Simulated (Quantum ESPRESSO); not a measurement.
# Cl-SiSi-Cl chair, 1 layer: a series in biaxial strain, part 4 of 7

Wanted: a table for Cl-SiSi-Cl chair, 1 layer against biaxial strain, and what can be fitted to it.

Quantum ESPRESSO 7.5; plane-wave DFT, PBE, GBRV ultrasoft pseudopotentials.

So far. Step 2 (Relaxing cell and ions of the reference):  The last row is no step: it is a fresh SCF in the final cell with a new plane-wave basis, -1 meV from the row before. Step 3 (Relaxation with pw.x, -4 %): The relaxation lowers the energy by 4 meV an atom.

## (6) Bands along a path, -4 %

Bands along a path place the edges.

Input file m0.bands.in:

```
&control
  prefix = 'm0.bands'
  outdir = './out'
  pseudo_dir = './pseudo'
  calculation = 'bands'
/
&system
  ibrav = 0
  nat = 4
  ntyp = 2
  ecutwfc = 40
  ecutrho = 200
  occupations = 'smearing'
  smearing = 'fd'
  degauss = 0.002
  nbnd = 17
/
&electrons
  conv_thr = 1e-07
  mixing_beta = 0.4
  electron_maxstep = 120
  mixing_mode = 'plain'
/
ATOMIC_SPECIES
  Cl  35.4500  cl_pbe_v1.4.uspp.F.UPF
  Si  28.0850  si_pbe_v1.uspp.F.UPF
CELL_PARAMETERS angstrom
  3.78590090400000 0.00000000000000 0.00000000000000
  -1.89295045248000 3.27868635936000 0.00000000000000
  0.00000000000000 0.00000000000000 20.00000000000000
ATOMIC_POSITIONS crystal
  Cl  0.666666666700 0.333333333300 0.376808752000
  Si  0.666666666700 0.333333333300 0.480431601000
  Si  0.333333333300 0.666666666700 0.519568399000
  Cl  0.333333333300 0.666666666700 0.623191248000
K_POINTS crystal_b
4
  0.0000000000 0.0000000000 0.0000000000 12
  0.5000000000 0.0000000000 0.0000000000 12
  0.3333333333 0.3333333333 0.0000000000 12
  0.0000000000 0.0000000000 0.0000000000 1
```

Command:

```console
> cp -r out/m0.scf.save out/m0.bands.save
> cp out/m0.scf.xml out/m0.bands.xml
> OMP_NUM_THREADS=1 mpirun -n 4 pw.x -nk 4 -in m0.bands.in > m0.bands.out
```

The program printed:

```text
[banner, memory and clock lines left out]
Program PWSCF v.7.5 starts

          URL

     Atomic positions and unit cell read from directory:
     ./out/m0.bands.save/

     Message from routine setup:
     using ibrav=0 with symmetry is DISCOURAGED, use correct ibrav instead

     G-vector sticks info

     bravais-lattice index     =            0
     lattice parameter (alat)  =       7.1543  a.u.
     unit-cell volume          =    1675.3121 (a.u.)^3
     number of atoms/cell      =            4
     number of atomic types    =            2
     number of electrons       =        22.00
     number of Kohn-Sham states=           17
     kinetic-energy cutoff     =      40.0000  Ry
     charge density cutoff     =     200.0000  Ry
     Exchange-correlation= SLA  PW   PBE  PBE
                           (   1   4   3   4   0   0   0)

     celldm(1)=   7.154316  celldm(2)=   0.000000  celldm(3)=   0.000000
     celldm(4)=   0.000000  celldm(5)=   0.000000  celldm(6)=   0.000000

     crystal axes: (cart. coord. in units of alat)
               a(1) = (   1.000000   0.000000   0.000000 )
               a(2) = (  -0.500000   0.866025   0.000000 )
               a(3) = (   0.000000   0.000000   5.282758 )

     reciprocal axes: (cart. coord. in units 2 pi/alat)
               b(1) = (  1.000000  0.577350 -0.000000 )
               b(2) = (  0.000000  1.154701  0.000000 )
               b(3) = (  0.000000 -0.000000  0.189295 )

     PseudoPot. # 1 for Cl read from file:
     ./pseudo/cl_pbe_v1.4.uspp.F.UPF
     Pseudo is Ultrasoft + core correction, Zval =  7.0
     Generated by new atomic code, or converted to UPF format
     Using radial grid of  909 points,  6 beta functions with:
                l(1) =   0
                l(2) =   0
                l(3) =   1
                l(4) =   1
                l(5) =   2
                l(6) =   2
     Q(r) pseudized with  8 coefficients,  rinner =    1.300   1.300   1.300
                                                       1.300   1.300

     PseudoPot. # 2 for Si read from file:
     ./pseudo/si_pbe_v1.uspp.F.UPF
     Pseudo is Ultrasoft + core correction, Zval =  4.0
     Generated by new atomic code, or converted to UPF format
     Using radial grid of  899 points,  6 beta functions with:
                l(1) =   0
                l(2) =   0
                l(3) =   1
                l(4) =   1
                l(5) =   2
                l(6) =   2
     Q(r) pseudized with  8 coefficients,  rinner =    0.900   0.900   0.900
                                                       0.900   0.900

     atomic species   valence    mass     pseudopotential
     Cl                7.00    35.45000     Cl( 1.00)
     Si                4.00    28.08500     Si( 1.00)

     12 Sym. Ops., with inversion, found

   Cartesian axes

     site n.     atom                  positions (alat units)
         1        Cl     tau(   1) = (   0.5000000   0.2886751   1.9905896  )
         2        Si     tau(   2) = (   0.5000000   0.2886751   2.5380041  )
         3        Si     tau(   3) = (  -0.0000000   0.5773503   2.7447544  )
         4        Cl     tau(   4) = (  -0.0000000   0.5773503   3.2921688  )

     number of k points=    37  Fermi-Dirac smearing, width (Ry)=  0.0020
                       cart. coord. in units 2pi/alat
        k(    1) = (   0.0000000   0.0000000   0.0000000), wk =   0.0540541
        k(    2) = (   0.0416667   0.0240563   0.0000000), wk =   0.0540541
        k(    3) = (   0.0833333   0.0481125   0.0000000), wk =   0.0540541
        k(    4) = (   0.1250000   0.0721688   0.0000000), wk =   0.0540541
        k(    5) = (   0.1666667   0.0962250   0.0000000), wk =   0.0540541
        k(    6) = (   0.2083333   0.1202813   0.0000000), wk =   0.0540541
        k(    7) = (   0.2500000   0.1443376   0.0000000), wk =   0.0540541
        k(    8) = (   0.2916667   0.1683938   0.0000000), wk =   0.0540541
        k(    9) = (   0.3333333   0.1924501   0.0000000), wk =   0.0540541
        k(   10) = (   0.3750000   0.2165064   0.0000000), wk =   0.0540541
        k(   11) = (   0.4166667   0.2405626   0.0000000), wk =   0.0540541
        k(   12) = (   0.4583333   0.2646189   0.0000000), wk =   0.0540541
        k(   13) = (   0.5000000   0.2886751   0.0000000), wk =   0.0540541
        k(   14) = (   0.4861111   0.3127314   0.0000000), wk =   0.0540541
        k(   15) = (   0.4722222   0.3367877   0.0000000), wk =   0.0540541
        k(   16) = (   0.4583333   0.3608439   0.0000000), wk =   0.0540541
        k(   17) = (   0.4444444   0.3849002   0.0000000), wk =   0.0540541
        k(   18) = (   0.4305556   0.4089564   0.0000000), wk =   0.0540541
        k(   19) = (   0.4166667   0.4330127   0.0000000), wk =   0.0540541
        k(   20) = (   0.4027778   0.4570690   0.0000000), wk =   0.0540541
        k(   21) = (   0.3888889   0.4811252   0.0000000), wk =   0.0540541
        k(   22) = (   0.3750000   0.5051815   0.0000000), wk =   0.0540541
        k(   23) = (   0.3611111   0.5292377   0.0000000), wk =   0.0540541
        k(   24) = (   0.3472222   0.5532940   0.0000000), wk =   0.0540541
        k(   25) = (   0.3333333   0.5773503   0.0000000), wk =   0.0540541
        k(   26) = (   0.3055556   0.5292377   0.0000000), wk =   0.0540541
        k(   27) = (   0.2777778   0.4811252   0.0000000), wk =   0.0540541
        k(   28) = (   0.2500000   0.4330127   0.0000000), wk =   0.0540541
        k(   29) = (   0.2222222   0.3849002   0.0000000), wk =   0.0540541
        k(   30) = (   0.1944444   0.3367877   0.0000000), wk =   0.0540541
        k(   31) = (   0.1666667   0.2886751   0.0000000), wk =   0.0540541
        k(   32) = (   0.1388889   0.2405626   0.0000000), wk =   0.0540541
        k(   33) = (   0.1111111   0.1924501   0.0000000), wk =   0.0540541
        k(   34) = (   0.0833333   0.1443376   0.0000000), wk =   0.0540541
        k(   35) = (   0.0555556   0.0962250   0.0000000), wk =   0.0540541
        k(   36) = (   0.0277778   0.0481125   0.0000000), wk =   0.0540541
        k(   37) = (   0.0000000   0.0000000   0.0000000), wk =   0.0540541

     Dense  grid:    79917 G-vectors     FFT dimensions: (  36,  36, 180)

     Smooth grid:    57195 G-vectors     FFT dimensions: (  30,  30, 160)

     The potential is recalculated from file :
     ./out/m0.bands.save/charge-density

     negative rho (up, down):  2.929E-02 0.000E+00
     Starting wfcs are   16 randomized atomic wfcs +    1 random wfcs

     Band Structure Calculation
     Davidson diagonalization with overlap

     ethr =  4.55E-10,  avg # of iterations = 54.0

     End of band structure calculation

          k = 0.0000 0.0000 0.0000 (  7163 PWs)   bands (ev):

[...]
-17.9602 -17.8067 -12.5652  -8.2663  -6.3386  -4.7929  -4.7492  -4.5060
    -4.4853  -2.1240  -2.0050  -0.7405   1.5398   1.6692   1.7003   2.9118
     3.4710

          k = 0.0833 0.0481 0.0000 (  7171 PWs)   bands (ev):

   -17.9454 -17.7958 -12.5121  -8.2557  -6.3441  -4.9572  -4.7884  -4.5804
    -4.5005  -2.4794  -2.0977  -0.5828   1.4106   1.8900   2.0414   2.9775
     3.5264

          k = 0.1250 0.0722 0.0000 (  7177 PWs)   bands (ev):

   -17.9215 -17.7785 -12.4240  -8.2415  -6.3554  -5.2094  -4.8491  -4.6945
    -4.5252  -2.9072  -2.2278  -0.4177   1.2327   2.2275   2.5244   3.0786
     3.6164

          k = 0.1667 0.0962 0.0000 (  7155 PWs)   bands (ev):

   -17.8901 -17.7558 -12.3013  -8.2292  -6.3764  -5.5242  -4.9258  -4.8342
    -4.5582  -3.3408  -2.3737  -0.2690   1.0436   2.6494   3.0348   3.2310
     3.7281

          k = 0.2083 0.1203 0.0000 (  7149 PWs)   bands (ev):

   -17.8528 -17.7294 -12.1450  -8.2290  -6.4150  -5.8678  -5.0123  -4.9833
    -4.5972  -3.7472  -2.5194  -0.1535   0.8802   3.1190   3.1508   3.6823
     3.8221

          k = 0.2500 0.1443 0.0000 (  7128 PWs)   bands (ev):

   -17.8119 -17.7010 -11.9564  -8.2574  -6.4967  -6.1827  -5.1268  -5.1020
    -4.6392  -4.1102  -2.6547  -0.0939   0.7794   2.9897   3.5867   3.9508
     4.0678

          k = 0.2917 0.1684 0.0000 (  7154 PWs)   bands (ev):

   -17.7700 -17.6728 -11.7379  -8.3387  -6.6784  -6.3715  -5.2530  -5.1889
    -4.6812  -4.4224  -2.7739  -0.1036   0.7643   2.7088   3.9790   4.1724
     4.3576

          k = 0.3333 0.1925 0.0000 (  7150 PWs)   bands (ev):

   -17.7298 -17.6469 -11.4936  -8.4979  -6.8866  -6.4650  -5.3545  -5.2676
    -4.7201  -4.6806  -2.8737  -0.1618   0.8212   2.4032   4.2285   4.4363
     4.6660

          k = 0.3750 0.2165 0.0000 (  7174 PWs)   bands (ev):

   -17.6940 -17.6254 -11.2314  -8.7355  -7.0277  -6.5348  -5.4295  -5.3335
    -4.8833  -4.7532  -2.9524  -0.2329   0.9197   2.1125   4.3436   4.7006
     4.9778

          k = 0.4167 0.2406 0.0000 (  7164 PWs)   bands (ev):

   -17.6652 -17.6096 -10.9680  -9.0129  -7.1011  -6.5908  -5.4792  -5.3831
    -5.0294  -4.7785  -3.0091  -0.2934   1.0403   1.8538   4.3836   4.8564
     5.1602

          k = 0.4583 0.2646 0.0000 (  7154 PWs)   bands (ev):

   -17.6462 -17.6005 -10.7440  -9.2588  -7.1322  -6.6281  -5.5071  -5.4138
    -5.1179  -4.7943  -3.0433  -0.3325   1.1689   1.6412   4.3935   4.8671
     5.4343

          k = 0.5000 0.2887 0.0000 (  7160 PWs)   bands (ev):

   -17.6394 -17.5976 -10.6464  -9.3658  -7.1403  -6.6413  -5.5159  -5.4242
    -5.1476  -4.7996  -3.0548  -0.3459   1.2487   1.5332   4.3948   4.8616
     5.7367

          k = 0.4861 0.3127 0.0000 (  7170 PWs)   bands (ev):

   -17.6387 -17.5973 -10.6404  -9.3657  -7.1378  -6.6403  -5.5159  -5.4477
    -5.1432  -4.8058  -3.0912  -0.2793   1.2551   1.5375   4.3226   4.9266
     5.7506

          k = 0.4722 0.3368 0.0000 (  7176 PWs)   bands (ev):

   -17.6368 -17.5962 -10.6224  -9.3657  -7.1304  -6.6375  -5.5161  -5.5152
    -5.1317  -4.8237  -3.1898  -0.0916   1.2745   1.5502   4.1650   5.0638
     5.7790

          k = 0.4583 0.3608 0.0000 (  7168 PWs)   bands (ev):

   -17.6336 -17.5945 -10.5925  -9.3667  -7.1181  -6.6330  -5.6196  -5.5168
    -5.1156  -4.8516  -3.3274   0.1900   1.3080   1.5711   3.9764   5.2214
     5.8097

          k = 0.4444 0.3849 0.0000 (  7156 PWs)   bands (ev):

   -17.6293 -17.5924 -10.5507  -9.3702  -7.1012  -6.6275  -5.7531  -5.5185
    -5.0960  -4.8865  -3.4823   0.5351   1.3598   1.5994   3.7753   5.3808
     5.8508

          k = 0.4306 0.4090 0.0000 (  7140 PWs)   bands (ev):

   -17.6241 -17.5899 -10.4972  -9.3782  -7.0797  -6.6217  -5.9061  -5.5222
    -5.0736  -4.9248  -3.6397   0.9044   1.4487   1.6342   3.5700   5.5268
     5.8998

          k = 0.4167 0.4330 0.0000 (  7166 PWs)   bands (ev):

   -17.6182 -17.5873 -10.4322  -9.3935  -7.0540  -6.6166  -6.0685  -5.5288
    -5.0494  -4.9621  -3.7908   1.2055   1.6530   1.6741   3.3663   5.6359
     5.9491

          k = 0.4028 0.4571 0.0000 (  7170 PWs)   bands (ev):

   -17.6119 -17.5848 -10.3558  -9.4195  -7.0245  -6.6132  -6.2296  -5.5387
    -5.0246  -4.9942  -3.9302   1.3583   1.7168   2.0422   3.1697   5.6802
     5.9640

          k = 0.3889 0.4811 0.0000 (  7171 PWs)   bands (ev):

   -17.6055 -17.5827 -10.2684  -9.4598  -6.9922  -6.6126  -6.3789  -5.5518
    -5.0174  -5.0015  -4.0536   1.4484   1.7584   2.5225   2.9862   5.6419
     5.8194

          k = 0.3750 0.5052 0.0000 (  7175 PWs)   bands (ev):

   -17.5991 -17.5813 -10.1704  -9.5179  -6.9587  -6.6161  -6.5063  -5.5669
    -5.0295  -4.9835  -4.1565   1.5238   1.7928   2.8237   3.0385   5.5225
     5.5351

          k = 0.3611 0.5292 0.0000 (  7181 PWs)   bands (ev):

   -17.5933 -17.5810 -10.0622  -9.5964  -6.9280  -6.6244  -6.6017  -5.5812
    -5.0299  -4.9748  -4.2338   1.5958   1.8096   2.6939   3.5691   5.2287
     5.3414

          k = 0.3472 0.5533 0.0000 (  7183 PWs)   bands (ev):

   -17.5883 -17.5818  -9.9444  -9.6965  -6.9072  -6.6537  -6.6379  -5.5918
    -5.0191  -4.9794  -4.2810   1.6677   1.7951   2.6109   4.0858   4.9477
     5.1226

          k = 0.3333 0.5774 0.0000 (  7167 PWs)   bands (ev):

   -17.5843 -17.5843  -9.8176  -9.8176  -6.9017  -6.6560  -6.6560  -5.5959
    -4.9983  -4.9983  -4.2964   1.7407   1.7407   2.5836   4.3913   4.8851
     4.8851

          k = 0.3056 0.5292 0.0000 (  7191 PWs)   bands (ev):

   -17.5948 -17.5807 -10.1120  -9.5413  -6.8965  -6.7011  -6.5581  -5.5769
    -5.0641  -4.9314  -4.2451   1.5408   1.8925   2.6663   3.9543   4.3985
     5.7299

          k = 0.2778 0.4811 0.0000 (  7165 PWs)   bands (ev):

   -17.6141 -17.5844 -10.4502  -9.2437  -6.8533  -6.7428  -6.3933  -5.5166
    -5.1298  -4.8373  -4.1199   1.2963   2.0547   2.8478   3.4436   3.9337
     5.9031

          k = 0.2500 0.4330 0.0000 (  7175 PWs)   bands (ev):

   -17.6425 -17.5961 -10.8020  -8.9424  -6.7780  -6.7578  -6.1906  -5.4140
    -5.1666  -4.7209  -3.9479   1.0502   2.2220   2.9981   3.0594   3.5263
     5.4852

          k = 0.2222 0.3849 0.0000 (  7153 PWs)   bands (ev):

   -17.6796 -17.6159 -11.1451  -8.6645  -6.7173  -6.6868  -5.9670  -5.2718
    -5.1628  -4.5825  -3.7395   0.8109   2.3149   2.7127   3.0334   3.4299
     5.0727

          k = 0.1944 0.3368 0.0000 (  7137 PWs)   bands (ev):

   -17.7236 -17.6424 -11.4648  -8.4440  -6.5930  -6.5902  -5.7398  -5.1156
    -5.0998  -4.4143  -3.4976   0.5774   2.1227   2.7241   2.8028   3.6726
     4.6453

          k = 0.1667 0.2887 0.0000 (  7145 PWs)   bands (ev):

   -17.7718 -17.6737 -11.7521  -8.3046  -6.5079  -6.3597  -5.5199  -5.0312
    -4.9206  -4.1961  -3.2253   0.3479   1.8747   2.4322   3.0272   3.9018
     4.2910

          k = 0.1389 0.2406 0.0000 (  7161 PWs)   bands (ev):

   -17.8210 -17.7071 -12.0012  -8.2402  -6.4400  -6.0430  -5.3093  -4.9253
    -4.7641  -3.9020  -2.9319   0.1218   1.6822   2.1800   3.2176   3.9429
     4.0593

          k = 0.1111 0.1925 0.0000 (  7161 PWs)   bands (ev):

   -17.8674 -17.7397 -12.2083  -8.2253  -6.3925  -5.6821  -5.1100  -4.8150
    -4.6463  -3.5230  -2.6366  -0.0999   1.5622   1.9698   3.2419   3.7149
     3.8757

          k = 0.0833 0.1443 0.0000 (  7157 PWs)   bands (ev):

   -17.9077 -17.7685 -12.3713  -8.2348  -6.3630  -5.3254  -4.9373  -4.7070
    -4.5654  -3.0752  -2.3672  -0.3161   1.5162   1.8031   3.0257   3.1297
     3.6740

          k = 0.0556 0.0962 0.0000 (  7177 PWs)   bands (ev):

   -17.9389 -17.7911 -12.4886  -8.2515  -6.3468  -5.0202  -4.8170  -4.6002
    -4.5143  -2.5970  -2.1532  -0.5256   1.5306   1.6816   2.3117   3.0053
     3.5512

          k = 0.0278 0.0481 0.0000 (  7155 PWs)   bands (ev):

   -17.9586 -17.8054 -12.5593  -8.2650  -6.3392  -4.8111  -4.7544  -4.5136
    -4.4877  -2.1687  -2.0173  -0.7184   1.5709   1.6071   1.7816   2.9193
     3.4772

          k = 0.0000 0.0000 0.0000 (  7163 PWs)   bands (ev):

   -17.9653 -17.8104 -12.5829  -8.2701  -6.3370  -4.7356  -4.7356  -4.4803
    -4.4803  -1.9710  -1.9710  -0.8179   1.5707   1.5920   1.5920   2.8890
     3.4524

     XML data file, pseudopotentials, collected wavefunctions

                                        0.00s GPU  (     556 calls)
```

It took 20 s on 4 MPI ranks of Intel Xeon Platinum 8488C (Sapphire Rapids), shared host; peak memory 0.39 GiB; 80 s of CPU time.

Band numbers count within the set of bands kept for display. The electronic bands at the labelled points (eV, zero at the highest filled level of the SCF mesh; v1 is the highest filled band, c1 the lowest empty one):

| point | v4 | v3 | v2 | v1 | c1 | c2 | c3 | c4 |
| --- | --- | --- | --- | --- | --- | --- | --- | --- |
| Γ | -2.51 | -2.51 | 0.00 | 0.00 | 1.15 | 3.54 | 3.56 | 3.56 |
| M | -3.45 | -3.18 | -2.83 | -1.08 | 1.63 | 3.22 | 3.50 | 6.37 |
| K | -3.62 | -3.03 | -3.03 | -2.33 | 3.71 | 3.71 | 4.55 | 6.36 |
| Γ | -2.51 | -2.51 | 0.00 | 0.00 | 1.15 | 3.54 | 3.56 | 3.56 |

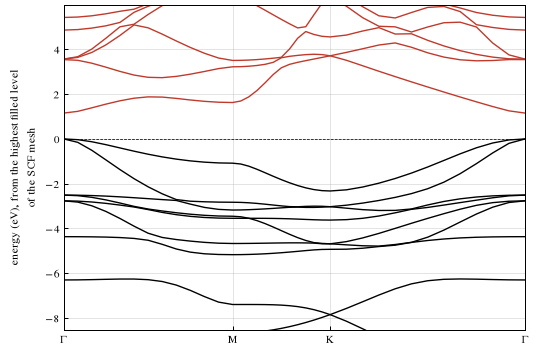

Electronic bands along the path; lines of filled and empty bands in two colours.

Along this path the valence top lies at Γ and the conduction bottom at Γ.

[end of part 4 of 7]

[Logs are printed without paths, hosts, clocks, repeated set-up lines and the standing remarks that a program may print on its own settings, such as how far it seeks lower states.]

[Hosts, paths, dates, database ids (printed as entryN), source tags and the programs' standing remarks are cut or masked in the printed files.]

[Maps of the electrostatic potential energy from the unnamed code leave out the sawtooth potential of an applied field or a dipole correction, so their vacuum need not be flat; planar profiles and work functions include it.]
